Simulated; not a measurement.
ScAlH₆

Input

```
crystal:
  lattice:
    - [4.61912137, 0.0, 0.0]
    - [2.20583012, 4.1125164, 0.0]
    - [0.01862789, 2.5132733, 4.31815246]
  atoms:
    - { symbol: Sc, position: [0.0, 0.0, 0.0] }
    - { symbol: Al, position: [0.5, 0.0, 0.5] }
    - { symbol: H, position: [0.75478989, 0.85822676, 0.2459348] }
    - { symbol: H, position: [0.24521011, 0.14177324, 0.7540652] }
    - { symbol: H, position: [0.59266468, 0.5261187, 0.73620502] }
    - { symbol: H, position: [0.40733532, 0.4738813, 0.26379498] }
    - { symbol: H, position: [0.113017, 0.13086661, 0.24914201] }
    - { symbol: H, position: [0.886983, 0.86913339, 0.75085799] }
kpoints:
  mp_grid: { grid: [6, 6, 6] }
hamiltonian:
  xc: pbesol
scf:
  occupations: { method: fermi_dirac, width: 0.03 }
relax:
  f_tol: 0.01
  cell: {}
  max_steps: 120
output:
  write_density: true
  write_potential: true
  elf: true
  volumetric_format: npy
```

Launched as:

```sh
dft run input.yaml --threads 4 --pin off --max-ram 4608MiB --backend cpu --events-out ev --progress --plain --runs-dir out
```

Below, planes, directions and counts refer to the conventional cell (a = 5.84 Å, b = 5.84 Å, c = 5.66 Å, α = 90.00°, β = 89.99°, γ = 120.01°).

The fields are those of the run's last geometry, not of the input's.

Space group R-3 (the run itself found P-1); a cell that goes back to a database of computed crystals (as listed there, or changed since), not necessarily the ambient phase; started from the CuSnF6-2 prototype, which need not be the ambient phase.

The calculation used an electronic-structure code, DFT, PBEsol, plane waves, PAW.

### What will maps of the valence pseudo-density and electron localisation function show?

Al–H (1.73 Å): ρ is about 0.34 e/Å³ halfway; the ELF climbs to about 1 towards the hydrogen.

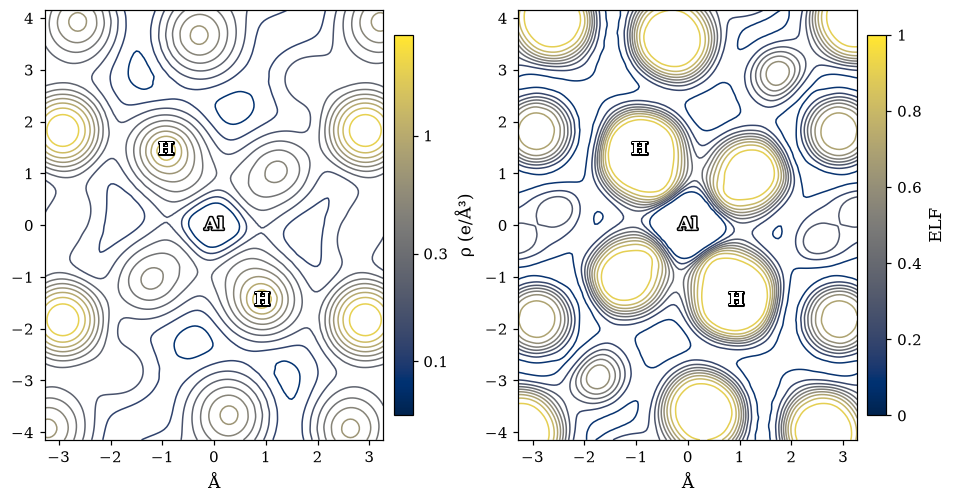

Computed valence pseudo-density and electron localisation function on the (011) plane of the conventional cell, in this order. Atoms just off the plane (Sc, 0.6 Å away and H, 0.4 Å away) can leave unmarked features too.

Core electrons are frozen (PAW), and the valence fields are smoothed inside the atomic spheres.

Time and hardware: the PBEsol relaxation behind this (8 atoms in its input) needed 1.8 min of wall time on 4 threads of Arm Neoverse V1, with a peak memory of 0.5 GiB. The host was shared, and the program was a development build.
